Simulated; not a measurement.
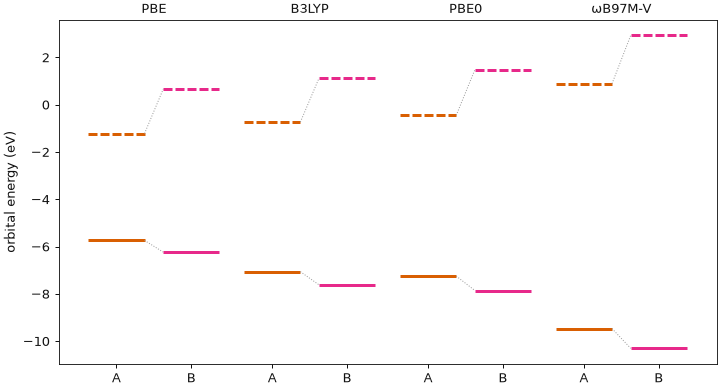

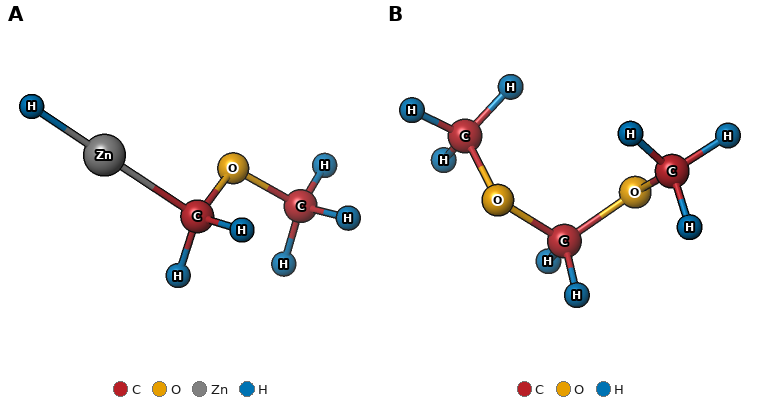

One change: A, C₂H₆OZn (SMILES CO[CH2][ZnH]), becomes B, C₃H₈O₂ (SMILES COCOC). ZnH on C is replaced by CH₃O (bound through O). HOMO (solid) and LUMO (dashed) computed in def2-TZVPP at PBE0-D4/def2-TZVP geometries, both minima by their frequencies, gas phase. Empty levels above zero depend strongly on the basis.

Question: What does the change do to HOMO and LUMO?

Answer: PBE: the HOMO falls by 0.49 eV, the LUMO rises by 1.88 eV, and the separation goes from 4.52 to 6.89 eV. B3LYP: the HOMO falls by 0.56 eV, the LUMO rises by 1.86 eV, and the separation goes from 6.33 to 8.75 eV. PBE0: the HOMO falls by 0.61 eV, the LUMO rises by 1.93 eV, and the separation goes from 6.80 to 9.34 eV. ωB97M-V: the HOMO falls by 0.84 eV, the LUMO rises by 2.04 eV, and the separation goes from 10.36 to 13.24 eV.

Question: Do the functionals agree on the effect?

Answer: They agree on the direction for both levels; the HOMO shift lies between −0.84 and −0.49 eV and the LUMO shift between 1.86 and 2.04 eV, while the separations themselves differ by up to 6.3 eV between functionals.

Caveats: one conformer of each flexible molecule.
